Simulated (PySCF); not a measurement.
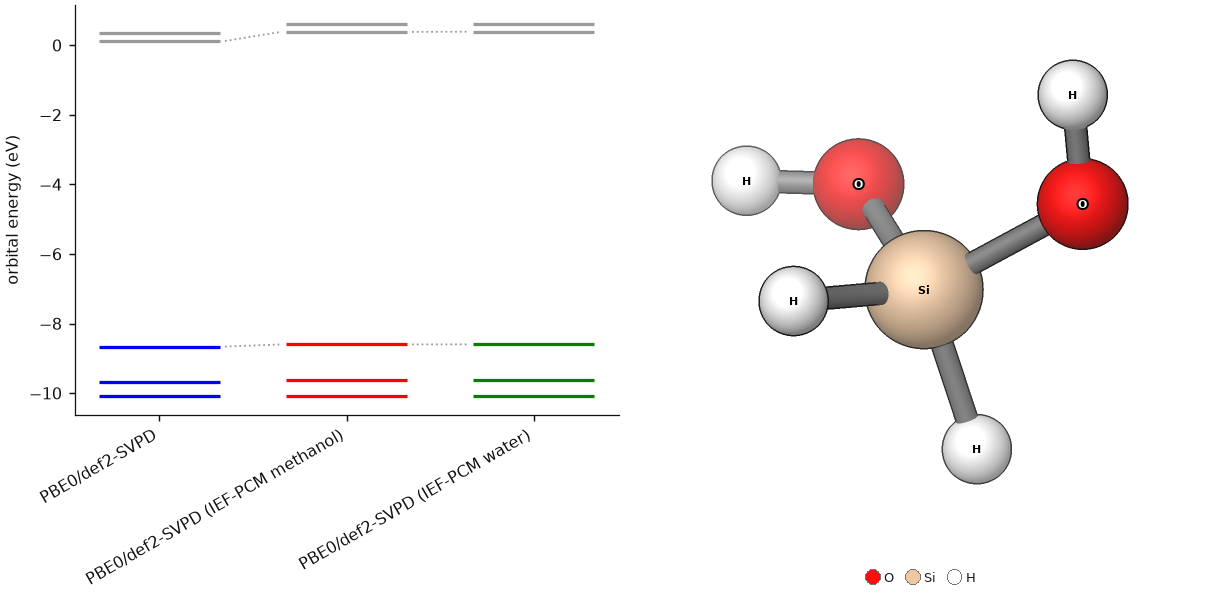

Frontier orbital energies of SiH₄O₂, SMILES O[SiH2]O at one geometry, PySCF 2.14.0, at a PBE0-D3(BJ)/def2-SVP geometry (no frequency check). Empty levels are grey, levels within 0.1 eV stand side by side; all columns show the same few orbitals around the gap. Dotted lines join the HOMOs and the LUMOs.

Compare the HOMO-LUMO separations.

Answer. The separation grows from 8.79 eV (PBE0/def2-SVPD) to 8.99 eV (PBE0/def2-SVPD (IEF-PCM water)).

| level | HOMO (eV) | LUMO (eV) | separation (eV) |
| --- | --- | --- | --- |
| PBE0/def2-SVPD | −8.66 | 0.12 | 8.79 |
| PBE0/def2-SVPD (IEF-PCM methanol) | −8.60 | 0.39 | 8.98 |
| PBE0/def2-SVPD (IEF-PCM water) | −8.60 | 0.39 | 8.99 |

Limits of at least one run: empty levels above zero depend strongly on the basis.

Time and hardware: 3 timed runs behind this (TDDFT PBE0/def2-SVPD; inputs of 7 atoms) took 5.4 to 6.5 s of wall time each, on one thread of AMD EPYC. The hosts were shared, so the times are rough.
